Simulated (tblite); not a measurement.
**Energy and gradient calculation, with input and output: C₂H₆O₂Si**

C₂H₆O₂Si, SMILES CO[Si]OC, computed with GFN2-xTB, R-SCC (tblite 0.8.0).

The geometry comes from this level: PBE0-D4/def2-TZVP.

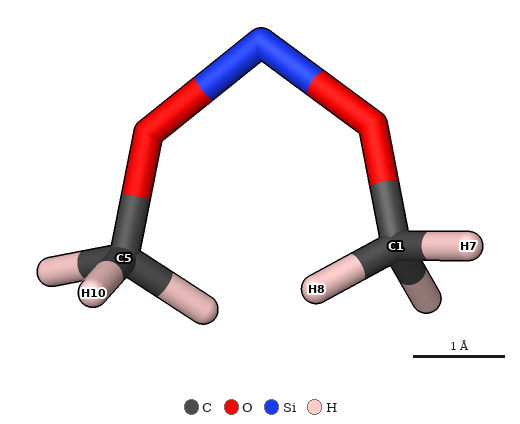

Fig. 1: The input geometry (stick view, seen at a tilt; atoms are numbered from 1 in the order of the input). Bond lengths as drawn: C–H 1.09 Å, C–O 1.41 Å and O–Si 1.64 Å.

### Input file (script.py)
```python
"""GFN2-xTB energy and gradient"""
import json
import numpy as np
from tblite.interface import Calculator

symbols = ["C", "O", "Si", "O", "C", "H", "H", "H", "H", "H", "H"]
numbers = np.array([6, 8, 14, 8, 6, 1, 1, 1, 1, 1, 1])
positions = np.array([  # bohr
    [-2.447195, 1.658802, -1.153867],
    [-2.274663, 1.784279, 1.496852],
    [-0.333915, 0.945619, 3.768681],
    [1.928654, -0.782914, 2.533934],
    [2.556610, -1.918828, 0.212783],
    [-3.331965, -0.115084, -1.739493],
    [-3.624306, 3.219904, -1.814515],
    [-0.594130, 1.808846, -2.054699],
    [3.756965, -3.556654, 0.581658],
    [3.607865, -0.598098, -0.979445],
    [0.879668, -2.553587, -0.813338],
])

calc = Calculator("GFN2-xTB", numbers, positions, charge=0, uhf=0)
calc.set("verbosity", 0)
calc.set("accuracy", 0.1)
sp = calc.singlepoint()

print(f"E(total): {sp.get('energy') * 627.5095:.8f} kcal/mol")
eps = np.atleast_2d(sp.get("orbital-energies")) * 27.211386
occ = np.atleast_2d(sp.get("orbital-occupations"))
filled = occ.sum(axis=0) if eps.shape[0] == 1 else occ[0]
homo = np.nonzero(filled > 0.5)[0].max()
print("  MO   occupation   energy/eV")
for i in range(max(0, homo - 4), min(eps.shape[1], homo + 5)):
    print(f"{i + 1:4d} {filled[i]:10.4f} {eps[0, i]:12.4f}")
mu = sp.get("dipole") * 2.541746
print(f"|mu|: {np.linalg.norm(mu):.4f} D, components " + " ".join(f"{c:.4f}" for c in mu))
q = sp.get("charges")
g = sp.get("gradient")
print("atom     charge      dE/dx        dE/dy        dE/dz   (Eh/bohr)")
for i, s in enumerate(symbols):
    print(f"{s:<2}{i + 1:<3} {q[i]:9.4f} {g[i, 0]:12.7f} {g[i, 1]:12.7f} {g[i, 2]:12.7f}")
print(f"gradient norm {np.linalg.norm(g):.6f} Eh/bohr")
out = {k: np.asarray(sp.get(k)).tolist() for k in ("energy", "gradient", "charges", "dipole", "orbital-energies", "orbital-occupations")}
out.update(symbols=symbols, positions=(positions * 0.529177210903).tolist())
json.dump(out, open("results.json", "w"))
```

Run on 1 thread of Intel Xeon @ 2.70GHz, 189 GiB of memory available, shared host.

Run as:
```bash
python script.py
```

### The program's output
```
E(total): -10816.59397622 kcal/mol
  MO   occupation   energy/eV
  11     2.0000     -12.3465
  12     2.0000     -11.7982
  13     2.0000     -11.3526
  14     2.0000     -11.0508
  15     2.0000      -9.7685
  16     0.0000      -5.7961
  17     0.0000      -4.4567
  18     0.0000      -2.7363
  19     0.0000       0.2588
|mu|: 2.4310 D, components 0.2149 -0.5952 -2.3472
atom     charge      dE/dx        dE/dy        dE/dz   (Eh/bohr)
C 1      0.0526   -0.0004703    0.0000911   -0.0034861
O 2     -0.3787   -0.0031916    0.0004734   -0.0018455
Si3      0.4744   -0.0015758    0.0043270    0.0170202
O 4     -0.3788    0.0034561   -0.0011585   -0.0008021
C 5      0.0526    0.0011073   -0.0016180   -0.0029712
H 6      0.0275   -0.0000786    0.0004408   -0.0012317
H 7      0.0359    0.0003702   -0.0007783   -0.0015664
H 8      0.0256   -0.0000026   -0.0002100   -0.0013121
H 9      0.0359   -0.0000524   -0.0000881   -0.0017737
H 10     0.0275    0.0002111   -0.0010433   -0.0007857
H 11     0.0256    0.0002265   -0.0004360   -0.0012459
gradient norm 0.019418 Eh/bohr
```

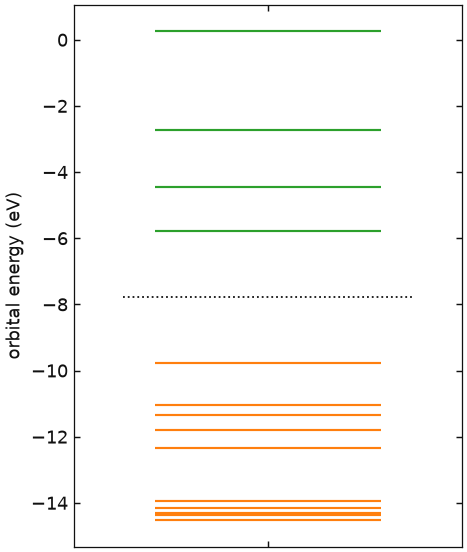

Fig. 2: Orbital energies near the frontier; the dotted line parts filled from empty levels, and levels within 0.02 eV of each other stand side by side. Highest filled −9.77 eV, lowest empty −5.80 eV, 3.97 eV apart.

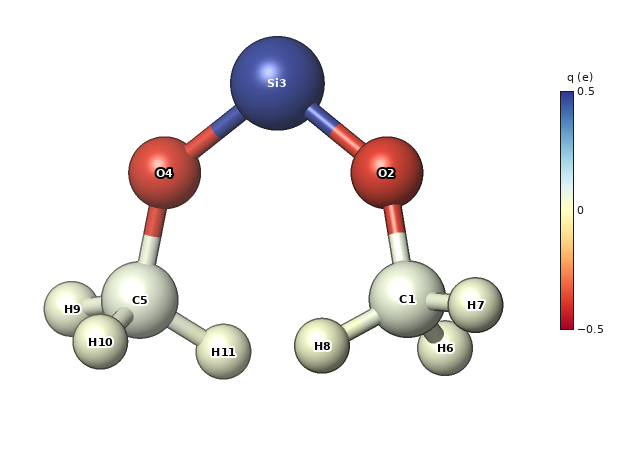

Fig. 3: Mulliken charges, as the colour of each atom (ball-and-stick view, seen at a tilt; atoms are numbered from 1 in the order of the input). By element: C +0.05, O −0.38, Si +0.47 and H +0.03 to +0.04 e.

### Summary

```csv
quantity,value
outcome,converged
total energy,−17.237339 hartree
basis functions,31
largest force,0.907 eV/Å
HOMO,−9.77 eV
LUMO,−5.80 eV
dipole moment,2.43 D
peak memory,0.068 GiB
```

Cost: the tblite run behind this (11 atoms in its input) took 0.16 s of wall time on one thread of Intel Xeon at 2.7 GHz. The machine was shared with other jobs, which can slow a run.
